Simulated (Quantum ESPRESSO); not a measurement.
# The band structure of 2H-MoSe₂, 1 layer

2H-MoSe₂, 1 layer, with a = 3.318 Å in the plane. The plot shows bands taken from a PBE calculation by Quantum ESPRESSO. Dots are the computed points. Zero is the top of the valence band.

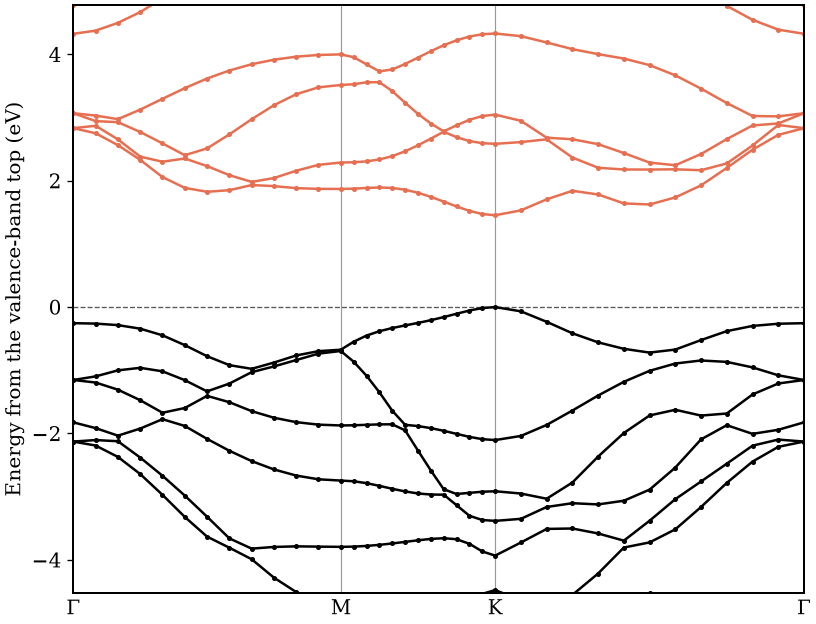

**Where on the path is the highest filled state?** At K.

**Where is the bottom of the conduction band?** At K.

**Is the gap on this path direct, and how large is it?** Direct, 1.45 eV.

Gaps from PBE tend to fall short of measured ones, often by a third or more. Spin–orbit coupling isn't included.

Measured cost of this study's runs, whether or not they are used above (Quantum ESPRESSO's pw.x, PBE, MoSe2, 3 atoms, cutoff 40 Ry), all on 4 MPI ranks of Arm Neoverse V1, shared host:

| run | k-mesh | wall time |
| --- | --- | --- |
| SCF | 12×12×1 | 13 s |
| bands at fixed density | – | 20 s |

Each time is that of one step. Some steps read the files of earlier runs, which need not all be listed here.

[This study's Quantum ESPRESSO runs used version 7.5.]
